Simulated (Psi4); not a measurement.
Energy and gradient calculation, with input and output: SiClOF2

- system: SiClOF2, multiplicity 4, SMILES [O][Si](F)(F)Cl
- method: B3LYP/6-31G*, UKS (Psi4 1.11)

The geometry is that of the parent species in another charge or spin state. The geometry comes from this level: PBE0-D4/def2-TZVP.

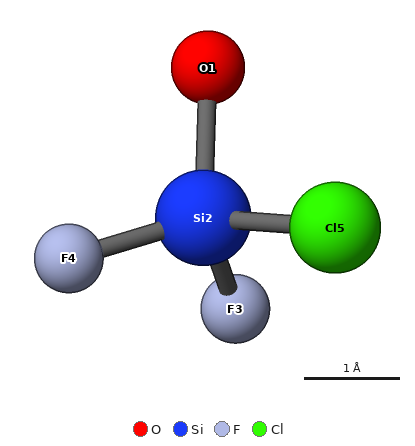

The input geometry (ball-and-stick view, seen at a tilt; atoms are numbered from 1 in the order of the input). Bond lengths as drawn: Cl–Si 2.01 Å, F–Si 1.57 Å and O–Si 1.64 Å.

### Input (run.py)
```python
import psi4

psi4.set_memory('2200 MB')
psi4.set_num_threads(1)
psi4.set_output_file('clf2osi.out', False)

mol = psi4.geometry("""
0 4
O
Si 1 1.641182
F 2 1.569163 1 112.25019
F 2 1.568974 3 106.34931 1 123.1188
Cl 2 2.00531 4 111.69319 3 -122.08272
symmetry c1
""")

psi4.set_options({
    'reference': 'uks',
    'puream': True,
    'e_convergence': 1e-09,
    'd_convergence': 1e-08,
    'scf_type': 'pk',
    'dft_radial_points': 99,
    'dft_spherical_points': 590,
    'maxiter': 100,
})

result, w = psi4.gradient('b3lyp/6-31G*', molecule=mol, return_wfn=True)
psi4.oeprop(w, 'MAYER_INDICES', 'LOWDIN_CHARGES', 'QUADRUPOLE', title='B3LYP')
print('gradient / Eh bohr^-1')
print(result.np.round(6))
print(f'energy = {w.energy():.10f} Eh')
```

Run as:
```bash
python run.py
```

### Log
```
Psi4 1.11 release

gradient() will perform analytic gradient computation.

   => Loading Basis Set <=

    Name: 6-31G*
    Role: ORBITAL
    Keyword: BASIS

         ---------------------------------------------------------
                                   SCF
                              UKS Reference
                        1 Threads,   2098 MiB Core
         ---------------------------------------------------------

  ==> Geometry <==

    Molecular point group: c1
    Full point group: C1

    Geometry (in Angstrom), charge = 0, multiplicity = 4:

       Center              X                  Y                   Z               Mass
    ------------   -----------------  -----------------  -----------------  -----------------
         O           -0.300999032304    -0.174631377321    -1.742122260169    15.994914619570
         SI          -0.300999032304    -0.174631377321    -0.100940260169    27.976926534650
         F           -0.300999032304    -1.626953320905     0.493225956267    18.998403162730
         F           -1.561939857743     0.545611144129     0.493162725609    18.998403162730
         CL           1.390618850979     0.807079319188     0.341712246227    34.968852682000

  Running in c1 symmetry.

  Rotational constants: A =      0.13944  B =      0.08390  C =      0.08347 [cm^-1]
  Rotational constants: A =   4180.16042  B =   2515.11535  C =   2502.42013 [MHz]
  Nuclear repulsion =  309.297084517548797

  Charge       = 0
  Multiplicity = 4
  Electrons    = 57
  Nalpha       = 30
  Nbeta        = 27

  ==> Algorithm <==

  SCF Algorithm Type is PK.
  DIIS enabled.
  MOM disabled.
  Fractional occupation disabled.
  Guess Type is SAD.
  Energy threshold   = 1.00e-09
  Density threshold  = 1.00e-08
  Integral threshold = 1.00e-12

  ==> Primary Basis <==

  Basis Set: 6-31G*
    Blend: 6-31G*
    Number of shells: 34
    Number of basis functions: 78
    Number of Cartesian functions: 83
    Spherical Harmonics?: true
    Max angular momentum: 2

  ==> DFT Potential <==

   => LibXC <=

    Version 7.1.2

   => Composite Functional: B3LYP <=

    B3LYP Hyb-GGA Exchange-Correlation Functional

    Deriv               =              1
    GGA                 =           TRUE
    Meta                =          FALSE

    Exchange Hybrid     =           TRUE
    MP2 Hybrid          =          FALSE

   => Exchange Functionals <=

    0.0800   Slater exchange
    0.7200         Becke 88

   => Exact (HF) Exchange <=

    0.2000               HF

   => Correlation Functionals <=

    0.1900   Vosko, Wilk & Nusair (VWN5_RPA)
    0.8100   Lee, Yang & Parr

   => LibXC Density Thresholds  <==

    XC_HYB_GGA_XC_B3LYP:  1.00E-15

   => Molecular Quadrature <=

    Radial Scheme          =       TREUTLER
    Pruning Scheme         =           NONE
    Nuclear Scheme         =       TREUTLER

    Blocking Scheme        =         OCTREE
    BS radius alpha        =              1
    Pruning alpha          =              1
    Radial Points          =             99
    Spherical Points       =            590
    Total Points           =         278026
    Total Blocks           =           2080
    Max Points             =            256
    Max Functions          =             75
    Weights Tolerance      =       1.00E-15

  ==> Integral Setup <==

  Using in-core PK algorithm.
   Calculation information:
      Number of atoms:                   5
      Number of AO shells:              34
      Number of primitives:             99
      Number of atomic orbitals:        83
      Number of basis functions:        78

      Integral cutoff                 1.00e-12
      Number of threads:                 1

  Performing in-core PK
  Using 9495642 doubles for integral storage.
  We computed 151862 shell quartets total.
  Whereas there are 177310 unique shell quartets.

  ==> DiskJK: Disk-Based J/K Matrices <==

    J tasked:                  Yes
    K tasked:                  Yes
    wK tasked:                  No
    Memory [MiB]:             1074
    Schwarz Cutoff:          1E-12

  Cached 100.0% of DFT collocation blocks in 0.488 [GiB].

  Minimum eigenvalue in the overlap matrix is 2.2945150250E-02.
  Reciprocal condition number of the overlap matrix is 6.3592134257E-03.
    Using symmetric orthogonalization.

  ==> Pre-Iterations <==

  SCF Guess: Superposition of Atomic Densities via on-the-fly atomic UHF (no occupation information).

   -------------------------
    Irrep   Nso     Nmo
   -------------------------
     A         78      78
   -------------------------
    Total      78      78
   -------------------------

  ==> Iterations <==

                        Total Energy        Delta E     RMS |[F,P]|

   @UKS iter SAD: -1024.24603297360454   -1.02425e+03   0.00000e+00
   @UKS iter   1: -1023.64544610286930    6.00587e-01   1.40514e-02 DIIS/ADIIS
   @UKS iter   2: -1016.12361112367398    7.52183e+00   3.96241e-02 DIIS/ADIIS
   @UKS iter   3: -1023.87177783288553   -7.74817e+00   1.28403e-02 DIIS/ADIIS
   @UKS iter   4: -1024.13404351515692   -2.62266e-01   8.39520e-03 DIIS/ADIIS
   @UKS iter   5: -1024.31159640594228   -1.77553e-01   4.64326e-03 DIIS/ADIIS
   @UKS iter   6: -1024.40028865450677   -8.86922e-02   6.34619e-04 DIIS/ADIIS
   @UKS iter   7: -1024.40295974673563   -2.67109e-03   2.07267e-04 DIIS/ADIIS
   @UKS iter   8: -1024.40389278166094   -9.33035e-04   2.14264e-04 DIIS/ADIIS
   @UKS iter   9: -1024.40479207873932   -8.99297e-04   1.64767e-04 DIIS/ADIIS
   @UKS iter  10: -1024.40499385699059   -2.01778e-04   3.12743e-04 DIIS/ADIIS
   @UKS iter  11: -1024.40518076477429   -1.86908e-04   2.39658e-04 DIIS/ADIIS
   @UKS iter  12: -1024.40540574021998   -2.24975e-04   4.10809e-05 DIIS
   @UKS iter  13: -1024.40542721962652   -2.14794e-05   1.63267e-05 DIIS
   @UKS iter  14: -1024.40542832894425   -1.10932e-06   7.13358e-06 DIIS
   @UKS iter  15: -1024.40542875253368   -4.23589e-07   2.73352e-06 DIIS
   @UKS iter  16: -1024.40542883520970   -8.26760e-08   1.01576e-06 DIIS
   @UKS iter  17: -1024.40542884718411   -1.19744e-08   4.46910e-07 DIIS
   @UKS iter  18: -1024.40542884820411   -1.02000e-09   1.35374e-07 DIIS
   @UKS iter  19: -1024.40542884857678   -3.72665e-10   7.24150e-08 DIIS
   @UKS iter  20: -1024.40542884861588   -3.91083e-11   2.57661e-08 DIIS
   @UKS iter  21: -1024.40542884861975   -3.86535e-12   1.28520e-08 DIIS
   @UKS iter  22: -1024.40542884861975    0.00000e+00   3.65214e-09 DIIS
  Energy and wave function converged.

  ==> Post-Iterations <==

   Electrons on quadrature grid:
      Nalpha   =   29.9999988770 ; deviation = -1.123e-06
      Nbeta    =   26.9999988883 ; deviation = -1.112e-06
      Ntotal   =   56.9999977653 ; deviation = -2.235e-06

   @Spin Contamination Metric:   8.414474368E-03
   @S^2 Expected:                3.750000000E+00
   @S^2 Observed:                3.758414474E+00
   @S   Expected:                1.500000000E+00
   @S   Observed:                1.500000000E+00

    Orbital Energies [Eh]
    ---------------------

    Alpha Occupied:

       1A   -101.604380     2A    -66.209503     3A    -24.701324
       4A    -24.701280     5A    -19.331120     6A     -9.539652
       7A     -7.304542     8A     -7.295317     9A     -7.290733
      10A     -5.367064    11A     -3.724943    12A     -3.724489
      13A     -3.723679    14A     -1.218526    15A     -1.197026
      16A     -1.118833    17A     -0.920269    18A     -0.595766
      19A     -0.542123    20A     -0.529563    21A     -0.517959
      22A     -0.496878    23A     -0.477537    24A     -0.457313
      25A     -0.446611    26A     -0.442289    27A     -0.425965
      28A     -0.423119    29A     -0.398491    30A     -0.052763

    Alpha Virtual:

      31A      0.055995    32A      0.066345    33A      0.085336
      34A      0.140168    35A      0.261526    36A      0.266680
      37A      0.288950    38A      0.344692    39A      0.412941
      40A      0.429728    41A      0.522876    42A      0.525222
      43A      0.534226    44A      0.701871    45A      0.757635
      46A      0.758750    47A      0.790696    48A      0.837513
      49A      0.863631    50A      0.867144    51A      0.890939
      52A      0.961812    53A      0.973842    54A      1.190566
      55A      1.224622    56A      1.228378    57A      1.248672
      58A      1.287224    59A      1.364287    60A      1.385447
      61A      1.449363    62A      1.630606    63A      1.638494
      64A      1.677839    65A      1.749828    66A      1.751707
      67A      1.809285    68A      1.815536    69A      1.830170
      70A      1.843309    71A      1.882880    72A      1.898643
      73A      2.096788    74A      2.149991    75A      2.241627
      76A      2.513460    77A      2.931673    78A      2.978412

    Beta Occupied:

       1A   -101.597958     2A    -66.206646     3A    -24.696706
       4A    -24.696661     5A    -19.291915     6A     -9.533172
       7A     -7.289765     8A     -7.288450     9A     -7.286239
      10A     -5.362548    11A     -3.721978    12A     -3.720927
      13A     -3.720636    14A     -1.206753    15A     -1.185888
      16A     -1.010431    17A     -0.879376    18A     -0.571249
      19A     -0.498254    20A     -0.495975    21A     -0.489225
      22A     -0.443450    23A     -0.434477    24A     -0.424070
      25A     -0.423441    26A     -0.389698    27A     -0.384225

    Beta Virtual:

      28A     -0.301527    29A     -0.274958    30A      0.026641
      31A      0.090385    32A      0.091371    33A      0.107944
      34A      0.157092    35A      0.279424    36A      0.284294
      37A      0.303617    38A      0.362812    39A      0.440572
      40A      0.441212    41A      0.539897    42A      0.548243
      43A      0.553877    44A      0.723651    45A      0.796119
      46A      0.799377    47A      0.822540    48A      0.872341
      49A      0.907144    50A      0.921728    51A      0.935367
      52A      0.991889    53A      0.995783    54A      1.208479
      55A      1.233139    56A      1.252855    57A      1.256197
      58A      1.304322    59A      1.371494    60A      1.394437
      61A      1.477745    62A      1.709222    63A      1.718355
      64A      1.725637    65A      1.758778    66A      1.771843
      67A      1.811732    68A      1.819622    69A      1.832773
      70A      1.850513    71A      1.897815    72A      1.912389
      73A      2.106820    74A      2.176080    75A      2.252878
      76A      2.554510    77A      2.941926    78A      2.986979

    Final Occupation by Irrep:
              A
    DOCC [    27 ]
    SOCC [     3 ]
    NA   [    30 ]
    NB   [    27 ]

  @UKS Final Energy: -1024.40542884861975

   => Energetics <=

    Nuclear Repulsion Energy =            309.2970845175487966
    One-Electron Energy =               -2034.0064195987297353
    Two-Electron Energy =                 763.8896784336888004
    DFT Exchange-Correlation Energy =     -63.5857722011276039
    Empirical Dispersion Energy =           0.0000000000000000
    VV10 Nonlocal Energy =                  0.0000000000000000
    Total Energy =                      -1024.4054288486197493

  UHF NO Occupations:
  HONO-2 :   28  A 1.0000000
  HONO-1 :   29  A 1.0000000
  HONO-0 :   30  A 1.0000000
  LUNO+0 :   31  A 0.0024731
  LUNO+1 :   32  A 0.0007145
  LUNO+2 :   33  A 0.0003005
  LUNO+3 :   34  A 0.0002781

Computation Completed

Properties will be evaluated at   0.000000,   0.000000,   0.000000 [a0]

Properties computed using the SCF density matrix

 Multipole Moments:

 ------------------------------------------------------------------------------------
     Multipole            Electronic (a.u.)      Nuclear  (a.u.)        Total (a.u.)
 ------------------------------------------------------------------------------------

 L = 1.  Multiply by 2.5417464519 to convert [e a0] to [Debye]
 Dipole X            :          0.0168438            0.4763844            0.4932282
 Dipole Y            :          0.0098658            0.2766153            0.2864812
 Dipole Z            :          0.9419062           -1.2539002           -0.3119939
 Magnitude           :                                                    0.6501429

 ------------------------------------------------------------------------------------

	total time  =         15 seconds =       0.25 minutes

         ------------------------------------------------------------
                                   SCF GRAD
         ------------------------------------------------------------

  ==> Geometry <==

    Molecular point group: c1
    Full point group: C1

    Geometry (in Angstrom), charge = 0, multiplicity = 4:

       Center              X                  Y                   Z               Mass
    ------------   -----------------  -----------------  -----------------  -----------------
         O           -0.300999032304    -0.174631377321    -1.742122260169    15.994914619570
         SI          -0.300999032304    -0.174631377321    -0.100940260169    27.976926534650
         F           -0.300999032304    -1.626953320905     0.493225956267    18.998403162730
         F           -1.561939857743     0.545611144129     0.493162725609    18.998403162730
         CL           1.390618850979     0.807079319188     0.341712246227    34.968852682000

  Nuclear repulsion =  309.297084517548797

  ==> Basis Set <==

  Basis Set: 6-31G*
    Blend: 6-31G*
    Number of shells: 34
    Number of basis functions: 78
    Number of Cartesian functions: 83
    Spherical Harmonics?: true
    Max angular momentum: 2

  ==> DirectJKGrad: Integral-Direct SCF Gradients <==

    Gradient:                    1
    J tasked:                  Yes
    K tasked:                  Yes
    wK tasked:                  No
    Integrals threads:           1
    Schwarz Cutoff:          1E-12

  ==> DFT Potential <==

   => LibXC <=

    Version 7.1.2

   => Composite Functional: B3LYP <=

    B3LYP Hyb-GGA Exchange-Correlation Functional

    Deriv               =              1
    GGA                 =           TRUE
    Meta                =          FALSE

    Exchange Hybrid     =           TRUE
    MP2 Hybrid          =          FALSE

   => Exchange Functionals <=

    0.0800   Slater exchange
    0.7200         Becke 88

   => Exact (HF) Exchange <=

    0.2000               HF

   => Correlation Functionals <=

    0.1900   Vosko, Wilk & Nusair (VWN5_RPA)
    0.8100   Lee, Yang & Parr

   => LibXC Density Thresholds  <==

    XC_HYB_GGA_XC_B3LYP:  1.00E-15

   => Molecular Quadrature <=

    Radial Scheme          =       TREUTLER
    Pruning Scheme         =           NONE
    Nuclear Scheme         =       TREUTLER

    Blocking Scheme        =         OCTREE
    BS radius alpha        =              1
    Pruning alpha          =              1
    Radial Points          =             99
    Spherical Points       =            590
    Total Points           =         278026
    Total Blocks           =           2080
    Max Points             =            256
    Max Functions          =             75
    Weights Tolerance      =       1.00E-15

  -Total Gradient:
     Atom            X                  Y                   Z
    ------   -----------------  -----------------  -----------------
       1       -0.002034104183    -0.001179208582     0.102501387947
       2        0.060999114276     0.035522359196    -0.061352675900
       3        0.005597311428     0.053710371122    -0.011809656791
       4        0.049527851362    -0.021840740254    -0.011863948220
       5       -0.114099871150    -0.066215403329    -0.017388922801

	total time  =          3 seconds =       0.05 minutes

Properties will be evaluated at   0.000000,   0.000000,   0.000000 [a0]

Properties computed using the B3LYP density matrix

 Multipole Moments:

 ------------------------------------------------------------------------------------
     Multipole            Electronic (a.u.)      Nuclear  (a.u.)        Total (a.u.)
 ------------------------------------------------------------------------------------

 L = 1.  Multiply by 2.5417464519 to convert [e a0] to [Debye]
 Dipole X            :          0.0168438            0.4763844            0.4932282
 Dipole Y            :          0.0098658            0.2766153            0.2864812
 Dipole Z            :          0.9419062           -1.2539002           -0.3119939
 Magnitude           :                                                    0.6501429

 L = 2.  Multiply by 1.3450342976 to convert [e a0^2] to [Debye ang]
 Quadrupole XX       :       -236.4952379          205.8378602          -30.6573777
 Quadrupole XY       :        -60.0836011           60.6140998            0.5304987
 Quadrupole XZ       :        -14.7604346           15.8193661            1.0589315
 Quadrupole YY       :       -167.8447954          136.5801658          -31.2646297
 Quadrupole YZ       :         -8.5577895            9.1726468            0.6148574
 Quadrupole ZZ       :       -138.8969153          109.9385880          -28.9583273
 Traceless XX        :        -55.4162550           55.0523222           -0.3639328
 Traceless YY        :         13.2341875          -14.2053722           -0.9711848
 Traceless ZZ        :         42.1820676          -40.8469500            1.3351176

 ------------------------------------------------------------------------------------
  Lowdin Charges: (a.u.)
   Center  Symbol    Alpha    Beta     Spin     Total
       1     O     4.71492  3.25787  1.45705  0.02721
       2    SI     7.14228  6.59043  0.55185  0.26729
       3     F     4.66184  4.55748  0.10436 -0.21931
       4     F     4.66176  4.55745  0.10431 -0.21921
       5    CL     8.81920  8.03677  0.78243  0.14403

  Total alpha = 30.00000, Total beta = 27.00000, Total charge = -0.00000

  Mayer Bond Indices:

  Total Bond Index:
  Irrep: 1 Size: 5 x 5

                 1                   2                   3                   4                   5

    1     0.00000000000000     0.73783237804420     0.03733732470066     0.03730723533611     0.41988871481821
    2     0.73783237804420     0.00000000000000     1.01620403795102     1.01634202887693     0.49195763097973
    3     0.03733732470066     1.01620403795102     0.00000000000000     0.00874453258213     0.01023237932994
    4     0.03730723533611     1.01634202887693     0.00874453258213     0.00000000000000     0.01021781446160
    5     0.41988871481821     0.49195763097973     0.01023237932994     0.01021781446160     0.00000000000000

  Alpha Contribution:
  Irrep: 1 Size: 5 x 5

                 1                   2                   3                   4                   5

    1     0.00000000000000     0.29350967168141    -0.00236714334018    -0.00236665937557     0.00039152861596
    2     0.29350967168141     0.00000000000000     0.45061287893846     0.45070208590902     0.01636913362946
    3    -0.00236714334018     0.45061287893846     0.00000000000000     0.00111442971472    -0.00217946076019
    4    -0.00236665937557     0.45070208590902     0.00111442971472     0.00000000000000    -0.00218034267231
    5     0.00039152861596     0.01636913362946    -0.00217946076019    -0.00218034267231     0.00000000000000

  Beta Contribution:
  Irrep: 1 Size: 5 x 5

                 1                   2                   3                   4                   5

    1     0.00000000000000     0.44432270636279     0.03970446804084     0.03967389471168     0.41949718620225
    2     0.44432270636279     0.00000000000000     0.56559115901256     0.56563994296791     0.47558849735028
    3     0.03970446804084     0.56559115901256     0.00000000000000     0.00763010286741     0.01241184009012
    4     0.03967389471168     0.56563994296791     0.00763010286741     0.00000000000000     0.01239815713391
    5     0.41949718620225     0.47558849735028     0.01241184009012     0.01239815713391     0.00000000000000

  Atomic Valences:

 #  #
 Irrep: 1
      1:    1.232365652899172
      2:    3.262336075851880
      3:    1.072518274563739
      4:    1.072611611256777
      5:    0.932296539589476
```

### Standard output
```
gradient / Eh bohr^-1
[[-0.002034 -0.001179  0.102501]
 [ 0.060999  0.035522 -0.061353]
 [ 0.005597  0.05371  -0.01181 ]
 [ 0.049528 -0.021841 -0.011864]
 [-0.1141   -0.066215 -0.017389]]
energy = -1024.4054288486 Eh
```

### Results in brief

```tsv
quantity	value
outcome	converged
total energy	−1024.405429 hartree
basis functions	78
largest force	6.842 eV/Å
⟨S²⟩	3.758
dipole moment	1.65 D
hardware	1 thread of AMD EPYC (Zen 5), 24 GiB of memory available, shared host
wall time	19 s
peak memory	0.79 GiB
```
